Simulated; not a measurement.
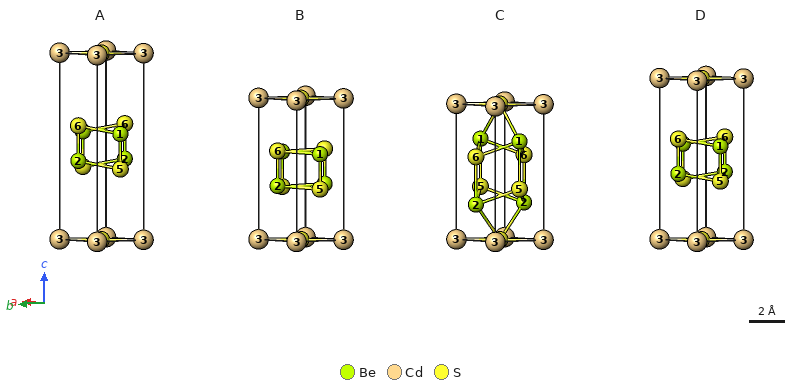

4 geometries from one relaxation of crystalline Be$_{2}$CdS$_{3}$ (a generated structure, set up in P-4m2) (coarse preliminary run), in shuffled order. A ball-and-stick model of the cell of the calculation, seen from a free direction.

Level of theory: DFT PBE, scalar-relativistic, plane waves, PAW. (plane-wave cutoff 420 eV; k-point mesh 6 × 6 × 2; occupations gaussian; smearing width 0.1 eV; no spin polarisation; cell and atoms relaxed; force threshold 0.04 eV/Å; at most 70 steps)

Question: Put them in the order of the run, from the start to the converged end.

Answer: C, B, D, A. They are steps 0, 5, 8, 16, at +722 meV per atom, +93.2 meV per atom, +17.3 meV per atom relative to the last. The largest moves relative to the cell, 1.75 Å, are those of Be atoms. Largest moves by element: Be 1.75 Å, S 0.03 Å. Cd stays in place. The drawn cell changes as follows: a = b 3.591 → 3.461 Å (−3.6 %), c 7.871 → 10.838 Å (+37.7 %); the volume changes by +27.9 %. Some distances before and after: Be–S 2.758 → 4.943 Å, Be–S 2.770 → 2.040 Å, Be–S 2.699 → 2.491 Å, Cd–S 2.539 → 2.447 Å. The space group stays P-4m2 (No. 115). After 14 accepted moves (16 points after the start) the energy has fallen by 722 meV per atom. The largest force component goes from 2.2 to 0.023 eV/Å. Pressure: −4.24 GPa at the start and −0.01 GPa at the end. The SCF was repeated twice at an unchanged geometry on a basis and grid sized afresh for the cell, which shifted the energy by 6.1 meV per atom at most.

Limits of the set-up: the k-point mesh may be coarse for a cell with partly filled bands.

The PBE cell relaxation behind this (6 atoms in its input) needed 61 s of wall time on one thread of Intel Xeon Platinum 8488C (Sapphire Rapids), with a peak memory of 0.44 GiB. Command: `dft run input.yaml --threads 1 --pin off --max-ram 2560MiB --backend cpu --events-out ev --progress --plain --runs-dir out`. The host was shared, so the time is rough. The program was a development build.
